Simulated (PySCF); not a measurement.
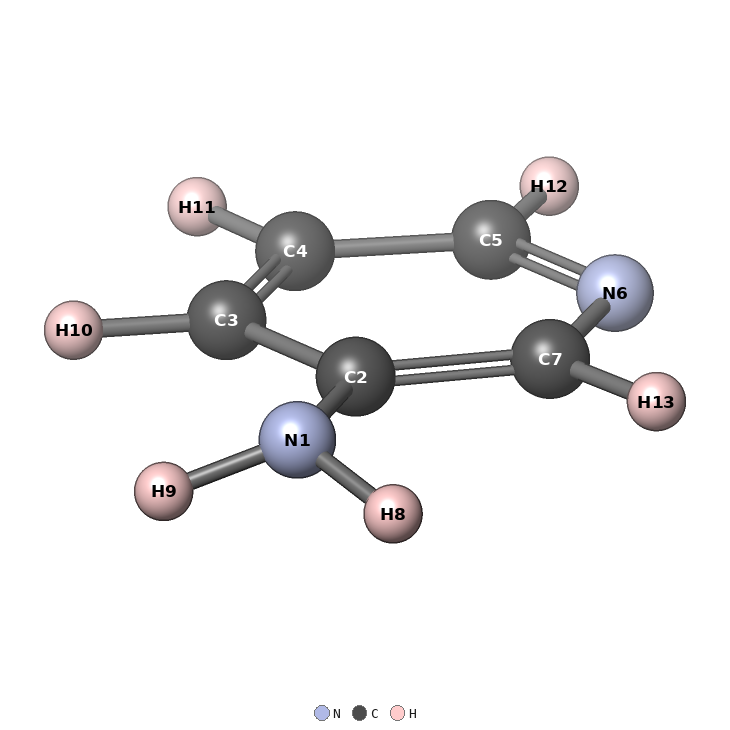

Depth is shown by fading: the farther an atom, the more it takes the colour of the background. Computed geometry: PBE0-D3(BJ)/def2-SVP optimisation. No frequency run is at hand to confirm it as a minimum.

Question: What is the conformation of the ring C2–C3–C4–C5–N6–C7?

Answer: It is planar. The Cremer–Pople amplitude Q is 0.00 Å.

Question: Give the torsion angles round the ring, beginning with the bond from its second to its third atom.

Answer: 0°, 0°, 0°, 0°, 0°, 0°.

Run time: the PBE0-D3(BJ)/def2-SVP geometry optimisation behind this (13 atoms in its input) took 63 s on one thread (processor not recorded).
